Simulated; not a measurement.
# Where the states of liquid 67SiO₂-10B₂O₃-12K₂O-12Na₂O (mol %) at 1960 K lie

Liquid 67SiO₂-10B₂O₃-12K₂O-12Na₂O (mol %) at 1960 K. The cell, 134 atoms, is a snapshot of molecular dynamics with a classical force field. Calculated with the PBE functional (a plane-wave cutoff of 420 eV and the Γ point alone). The curves show what each element contributes.

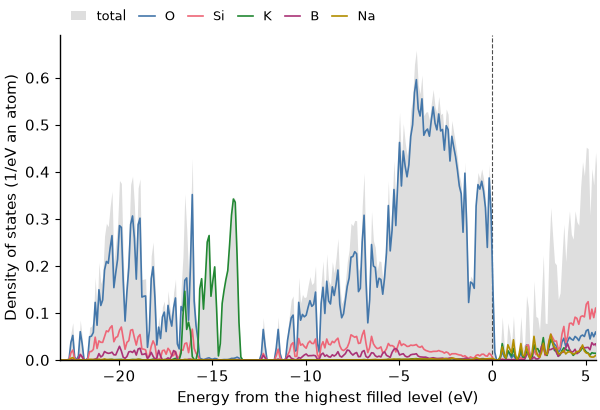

Filled and empty levels are 0.5 eV apart. Only the Γ point was run; other k-points may narrow this a little. The uppermost 1.5 eV of filled states are almost all O p. The coloured curves come from projections on atomic orbitals, which miss part of the empty states. Gaps from PBE are as a rule too small. This cell is one sample of the disorder; single levels at the edges of the gap, and with them its width, differ from sample to sample.

Cost of the run (SCF and DOS, PBE, K5Na5Si14B4O39, 134 atoms, k-mesh 1×1×1, cutoff 420 eV): 73 s of wall time on 4 threads of Arm Neoverse V2, shared host.
